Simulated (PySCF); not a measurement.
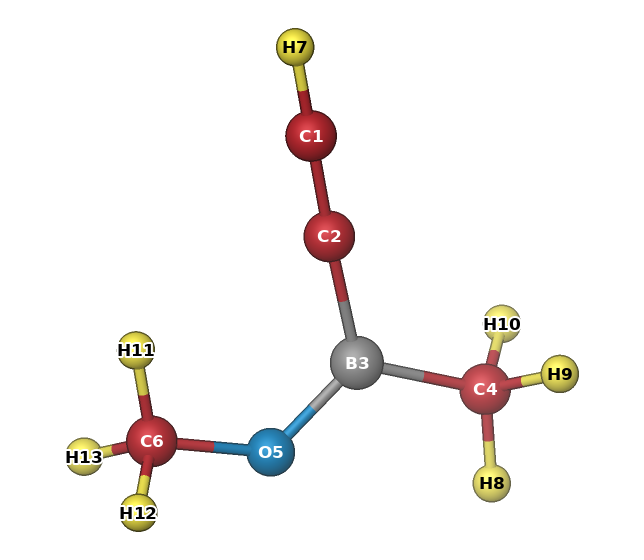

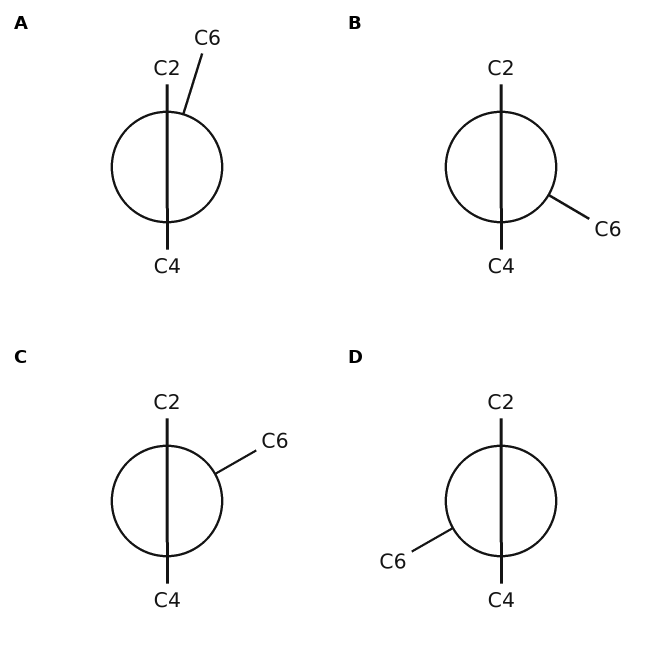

Distant atoms are faded towards the background colour. Bonds that would overlap in a projection are set slightly apart. Computed geometry: PBE0-D3(BJ)/def2-SVP optimisation. No frequency run is at hand to confirm it as a minimum.

> Which Newman projection shows the view along B3–O5, with B3 in front?

A. The torsion angle C4–B3–O5–C6 is −179°, antiperiplanar (anti).

Timing: the PBE0-D3(BJ)/def2-SVP geometry optimisation behind this (13 atoms in its input) took 27 s of wall time on one thread of Arm Neoverse V1, with a peak memory of 0.5 GiB. The host was shared, so the time is rough.
